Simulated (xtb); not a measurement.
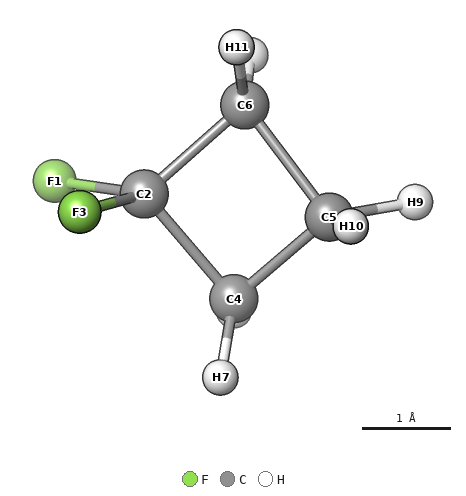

Fig. 1: The structure as given in the input (ball-and-stick view, seen at a tilt; atoms are numbered from 1 in the order of the input). Bond lengths as drawn: C–C 1.51 to 1.61 Å, C–F 1.38 to 1.39 Å and C–H 1.00 to 1.15 Å.

## Run report: C$_{4}$H$_{6}$F$_{2}$, geometry relaxation (part 1 of 4)

- system: C$_{4}$H$_{6}$F$_{2}$, SMILES FC1(F)CCC1
- method: GFN2-xTB (xtb 6.7.1)

### What the program printed
```
* xtb version 6.7.1
   ID    Z sym.   atoms
    1    9 F      1, 3
    2    6 C      2, 4-6
    3    1 H      7-12

           -------------------------------------------------
          |                Calculation Setup                |
           -------------------------------------------------

          program call               : xtb --gfn 2 -I input.inp -o lax -P 1 -- mol.xyz
          coordinate file            : mol.xyz
          omp threads                :                     1

           -------------------------------------------------
          |                 G F N 2 - x T B                 |
           -------------------------------------------------

      * Hamiltonian:
        H0-scaling (s, p, d)           1.850000    2.230000    2.230000
        zeta-weighting                 0.500000
      * Dispersion:
        s8                             2.700000
        a1                             0.520000
        a2                             5.000000
        s9                             5.000000
      * Repulsion:
        kExp                           1.500000    1.000000
        rExp                           1.000000
      * Coulomb:
        alpha                          2.000000
        third order                    shell-resolved
        anisotropic                    true
        a3                             3.000000
        a5                             4.000000
        cn-shift                       1.200000
        cn-exp                         4.000000
        max-rad                        5.000000

          ...................................................
          :                      SETUP                      :
          :.................................................:
          :  # basis functions                  30          :
          :  # atomic orbitals                  30          :
          :  # shells                           18          :
          :  # electrons                        36          :
          :  max. iterations                   250          :
          :  Hamiltonian                  GFN2-xTB          :
          :  restarted?                      false          :
          :  GBSA solvation                  false          :
          :  PC potential                    false          :
          :  electronic temp.          300.0000000     K    :
          :  accuracy                    1.0000000          :
          :  -> integral cutoff          0.2500000E+02      :
          :  -> integral neglect         0.1000000E-07      :
          :  -> SCF convergence          0.1000000E-05 Eh   :
          :  -> wf. convergence          0.1000000E-03 e    :
          :  Broyden damping             0.4000000          :
          :  net charge                          0          :
          :  unpaired electrons                  0          :
          ...................................................

 iter      E             dE          RMSdq      gap      omega  full diag
   1    -21.1978199 -0.211978E+02  0.339E+00   10.08       0.0  T
   2    -21.2415958 -0.437759E-01  0.203E+00    9.89       1.0  T
   3    -21.2451255 -0.352977E-02  0.107E+00   10.00       1.0  T
   4    -21.2463355 -0.120999E-02  0.191E-01   10.09       1.0  T
   5    -21.2464316 -0.960347E-04  0.620E-02   10.10       1.0  T
   6    -21.2464345 -0.295493E-05  0.200E-02   10.09       1.4  T
   7    -21.2464350 -0.495648E-06  0.810E-03   10.09       3.6  T
   8    -21.2464351 -0.567363E-07  0.135E-03   10.09      21.3  T
   9    -21.2464351 -0.139633E-07  0.472E-04   10.09      61.1  T
  10    -21.2464351 -0.526629E-09  0.174E-04   10.09     165.5  T

   *** convergence criteria satisfied after 10 iterations ***

         #    Occupation            Energy/Eh            Energy/eV
      -------------------------------------------------------------
         1        2.0000           -0.8295052             -22.5720
       ...           ...                  ...                  ...
        12        2.0000           -0.5107444             -13.8981
        13        2.0000           -0.4979263             -13.5493
        14        2.0000           -0.4906788             -13.3521
        15        2.0000           -0.4833039             -13.1514
        16        2.0000           -0.4701960             -12.7947
        17        2.0000           -0.4620040             -12.5718
        18        2.0000           -0.4405392             -11.9877 (HOMO)
        19                         -0.0696565              -1.8955 (LUMO)
        20                         -0.0328158              -0.8930
        21                          0.0052382               0.1425
        22                          0.0104363               0.2840
        23                          0.0423119               1.1514
       ...                                ...                  ...
        30                          0.4007271              10.9043
      -------------------------------------------------------------
                  HL-Gap            0.3708827 Eh           10.0922 eV
             Fermi-level           -0.2550979 Eh           -6.9416 eV

 SCC (total)                   0 d,  0 h,  0 min,  0.015 sec
 SCC setup                      ...        0 min,  0.000 sec (  1.240%)
 Dispersion                     ...        0 min,  0.000 sec (  0.977%)
 classical contributions        ...        0 min,  0.000 sec (  0.267%)
 integral evaluation            ...        0 min,  0.002 sec ( 15.119%)
 iterations                     ...        0 min,  0.007 sec ( 44.593%)
 molecular gradient             ...        0 min,  0.005 sec ( 34.994%)
 printout                       ...        0 min,  0.000 sec (  2.400%)

         :::::::::::::::::::::::::::::::::::::::::::::::::::::
         ::                     SUMMARY                     ::
         :::::::::::::::::::::::::::::::::::::::::::::::::::::
         :: total energy             -21.061771820185 Eh    ::
         :: gradient norm              0.172410380664 Eh/a0 ::
         :: HOMO-LUMO gap             10.092231118235 eV    ::
         ::.................................................::
         :: SCC energy               -21.246430715641 Eh    ::
         :: -> isotropic ES            0.031086612948 Eh    ::
         :: -> anisotropic ES         -0.000465556533 Eh    ::
         :: -> anisotropic XC         -0.003047004422 Eh    ::
         :: -> dispersion             -0.005826050556 Eh    ::
         :: repulsion energy           0.184658895456 Eh    ::
         :: add. restraining           0.000000000000 Eh    ::
         :: total charge               0.000000000000 e     ::
         :::::::::::::::::::::::::::::::::::::::::::::::::::::

      -----------------------------------------------------------
     |                   =====================                   |
     |                        A N C O P T                        |
     |                   =====================                   |
     |               Approximate Normal Coordinate               |
     |                Rational Function Optimizer                |
      -----------------------------------------------------------
      -----------------------------------------------------------
     |                   =====================                   |
     |                        A N C O P T                        |
     |                   =====================                   |
     |               Approximate Normal Coordinate               |
     |                Rational Function Optimizer                |
      -----------------------------------------------------------

          ...................................................
          :                      SETUP                      :
          :.................................................:
          :   optimization level               lax          :
          :   max. optcycles                   200          :
          :   ANC micro-cycles                  20          :
          :   degrees of freedom                30          :
          :.................................................:
          :   RF solver                   davidson          :
          :   write xtbopt.log                true          :
          :   linear?                        false          :
          :   energy convergence         0.2000000E-04 Eh   :
          :   grad. convergence          0.2500000E-02 Eh/α :
          :   maxmium RF displ.          1.0000000          :
          :   Hlow (freq-cutoff)         0.1000000E-01      :
          :   Hmax (freq-cutoff)         5.0000000          :
          :   S6 in model hess.         20.0000000          :
          ...................................................

generating ANC from exact Hessian ...
Using Lindh-Hessian (1995)
 Shifting diagonal of input Hessian by    0.0000000000000000
 Lowest  eigenvalues of input Hessian
    0.000000    0.000000    0.000000    0.000000    0.000000    0.000000
    0.010995    0.032439    0.036530    0.039528    0.044046    0.044341
    0.050598    0.055616    0.058816    0.065940    0.093630    0.111090
 Highest eigenvalues
    1.128235    1.292419    1.338078    1.410126    1.474230    1.573724

........................................................................
.............................. CYCLE    1 ..............................
........................................................................

 iter      E             dE          RMSdq      gap      omega  full diag
   1    -21.2464351 -0.212464E+02  0.270E-05   10.09       0.0  T
   2    -21.2464351 -0.770939E-12  0.141E-05   10.09    2053.9  T
   3    -21.2464351 -0.746070E-13  0.557E-06   10.09    5186.5  T
     SCC iter.                  ...        0 min,  0.003 sec
     gradient                   ...        0 min,  0.005 sec
 * total energy  :   -21.0617718 Eh     change       -0.1625011E-10 Eh
   gradient norm :     0.1724107 Eh/α   predicted     0.0000000E+00 (-100.00%)
   displ. norm   :     0.2477304 α      lambda       -0.3006672E-01
   maximum displ.:     0.0996805 α      in ANC's #18, #13, #23, ...

........................................................................
.............................. CYCLE    2 ..............................
........................................................................

 iter      E             dE          RMSdq      gap      omega  full diag
   1    -21.2528684 -0.212529E+02  0.404E-01   11.42       0.0  T
   2    -21.2529588 -0.903657E-04  0.239E-01   11.43       1.0  T
   3    -21.2529512  0.760975E-05  0.644E-02   11.43       1.0  T
   4    -21.2529708 -0.196012E-04  0.103E-02   11.44       2.8  T
   5    -21.2529709 -0.932151E-07  0.373E-03   11.43       7.7  T
   6    -21.2529709 -0.323984E-07  0.931E-04   11.43      31.0  T
   7    -21.2529709 -0.159679E-08  0.406E-04   11.43      71.1  T
     SCC iter.                  ...        0 min,  0.004 sec
     gradient                   ...        0 min,  0.005 sec
 * total energy  :   -21.0808286 Eh     change       -0.1905676E-01 Eh
   gradient norm :     0.0516393 Eh/α   predicted    -0.1595596E-01 ( -16.27%)
   displ. norm   :     0.1981552 α      lambda       -0.5300799E-02
   maximum displ.:     0.0898852 α      in ANC's #1, #8, #2, ...

........................................................................
.............................. CYCLE    3 ..............................
........................................................................

 iter      E             dE          RMSdq      gap      omega  full diag
   1    -21.2581161 -0.212581E+02  0.197E-01   12.05       0.0  T
   2    -21.2581582 -0.420945E-04  0.121E-01   12.06       1.0  T
   3    -21.2581576  0.601917E-06  0.446E-02   12.06       1.0  T
   4    -21.2581643 -0.666489E-05  0.537E-03   12.06       5.4  T
   5    -21.2581643 -0.244634E-07  0.209E-03   12.06      13.8  T
   6    -21.2581643 -0.925865E-08  0.493E-04   12.06      58.5  T
   7    -21.2581643 -0.920579E-10  0.105E-04   12.06     276.0  T
     SCC iter.                  ...        0 min,  0.004 sec
     gradient                   ...        0 min,  0.005 sec
 * total energy  :   -21.0833641 Eh     change       -0.2535550E-02 Eh
   gradient norm :     0.0102051 Eh/α   predicted    -0.2754469E-02 (   8.63%)
   displ. norm   :     0.1177385 α      lambda       -0.4418875E-03
   maximum displ.:     0.0930565 α      in ANC's #1, #2, #5, ...

........................................................................
.............................. CYCLE    4 ..............................
........................................................................

 iter      E             dE          RMSdq      gap      omega  full diag
   1    -21.2568493 -0.212568E+02  0.106E-01   12.05       0.0  T
   2    -21.2568508 -0.159150E-05  0.624E-02   12.05       1.0  T
   3    -21.2568507  0.131618E-06  0.797E-03   12.05       3.6  T
   4    -21.2568511 -0.433279E-06  0.195E-03   12.05      14.8  T
   5    -21.2568512 -0.305701E-08  0.680E-04   12.05      42.4  T
   6    -21.2568512 -0.104049E-08  0.219E-04   12.05     131.7  T
     SCC iter.                  ...        0 min,  0.004 sec
     gradient                   ...        0 min,  0.005 sec
 * total energy  :   -21.0835909 Eh     change       -0.2267989E-03 Eh
   gradient norm :     0.0065525 Eh/α   predicted    -0.2240044E-03 (  -1.23%)
   displ. norm   :     0.0850807 α      lambda       -0.1555907E-03
   maximum displ.:     0.0764297 α      in ANC's #1, #5, #2, ...

........................................................................
.............................. CYCLE    5 ..............................
........................................................................

 iter      E             dE          RMSdq      gap      omega  full diag
   1    -21.2566883 -0.212567E+02  0.548E-02   12.02       0.0  T
   2    -21.2566885 -0.214709E-06  0.326E-02   12.02       1.0  T
   3    -21.2566885 -0.598925E-07  0.160E-03   12.02      18.1  T
   4    -21.2566886 -0.501970E-08  0.849E-04   12.02      34.0  T
   5    -21.2566886 -0.593246E-09  0.353E-04   12.02      81.7  T
     SCC iter.                  ...        0 min,  0.004 sec
     gradient                   ...        0 min,  0.005 sec
 * total energy  :   -21.0837139 Eh     change       -0.1229696E-03 Eh
   gradient norm :     0.0037806 Eh/α   predicted    -0.7835934E-04 ( -36.28%)
   displ. norm   :     0.1608911 α      lambda       -0.1892279E-03
   maximum displ.:     0.1532423 α      in ANC's #1, #14, #2, ...

........................................................................
.............................. CYCLE    6 ..............................
........................................................................

 iter      E             dE          RMSdq      gap      omega  full diag
   1    -21.2568601 -0.212569E+02  0.756E-02   11.97       0.0  T
   2    -21.2568607 -0.535511E-06  0.452E-02   11.97       1.0  T
   3    -21.2568608 -0.163176E-06  0.278E-03   11.97      10.4  T
   4    -21.2568608 -0.221348E-07  0.141E-03   11.97      20.5  T
   5    -21.2568608 -0.231049E-08  0.601E-04   11.97      48.1  T
   6    -21.2568608 -0.394071E-09  0.167E-04   11.97     172.9  T
     SCC iter.                  ...        0 min,  0.004 sec
     gradient                   ...        0 min,  0.005 sec
 * total energy  :   -21.0838520 Eh     change       -0.1380890E-03 Eh
   gradient norm :     0.0024105 Eh/α   predicted    -0.9706159E-04 ( -29.71%)
   displ. norm   :     0.1399286 α      lambda       -0.1025914E-03
   maximum displ.:     0.1365516 α      in ANC's #1, #14, #2, ...
```

The xtb run behind this (12 atoms in its input) needed 0.28 s on one thread of AMD EPYC (Zen 3). Launch command: `xtb --gfn 2 -I input.inp -o lax -P 1 -- mol.xyz > mol.out`. The host was shared, so the time is rough.
